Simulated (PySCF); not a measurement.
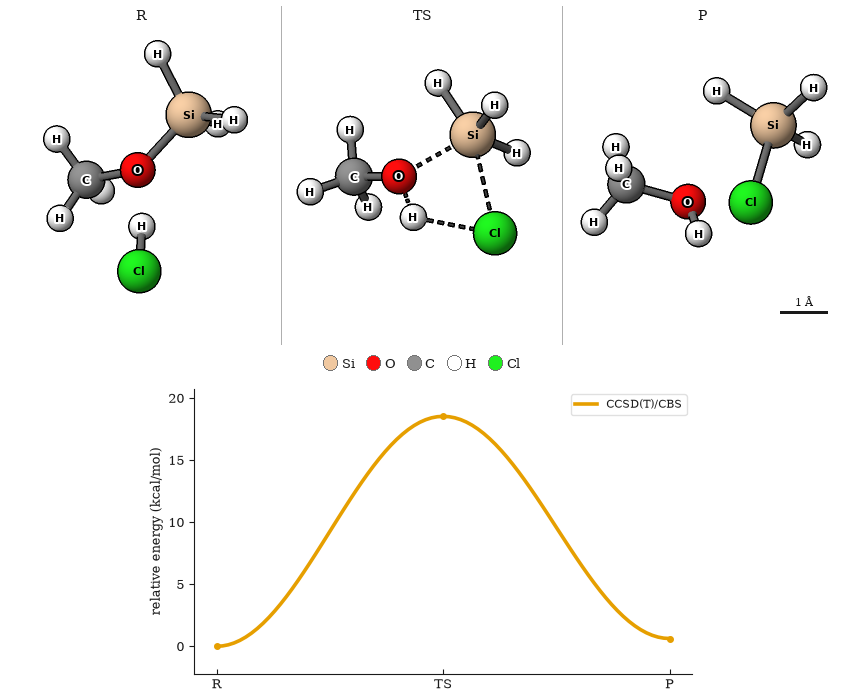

A reaction step of CH7ClOSi, with its energy diagram. The picture is a ball-and-stick view, seen at a tilt. Dashed sticks mark bonds that form or break.

Stationary points at PBE0-D4/def2-TZVP, single-point energies with CCSD(T)/CBS (def2-TZVPP where no basis is named; PySCF 2.14.0). The energies are electronic, without zero-point or thermal terms, and both ends are the minima reached downhill from the saddle, with any fragments still in contact. CCSD(T)/CBS stands for a frozen-core estimate: MP2 correlation extrapolated from def2-TZVPP and def2-QZVPP, CCSD(T) minus MP2 from the smaller set.

What happens, and what does it cost?

Counted by bonded pieces, R holds CH₆OSi + HCl and P holds CH₄O + SiH₃Cl. From R over the saddle to P, bonds form: Cl–Si (4.30 → 2.44 → 2.07 Å), H–O (1.76 → 1.01 → 0.96 Å). Bonds break: O–Si (1.66 → 1.84 → 3.10 Å), Cl–H (1.31 → 1.92 → 2.68 Å). The saddle has one imaginary mode, 85i cm⁻¹. With CCSD(T)/CBS the barrier is 18.5 kcal/mol from R and 17.9 kcal/mol from P, and P lies 0.6 kcal/mol above R.

Cost: 3 of the runs behind this (PBE0-D4/def2-TZVP vibrational analysis; inputs of 11 atoms) took 6.7 to 6.9 min of wall time each, on 4 threads of Arm Neoverse V1. The hosts were shared with other jobs, which can slow a run.
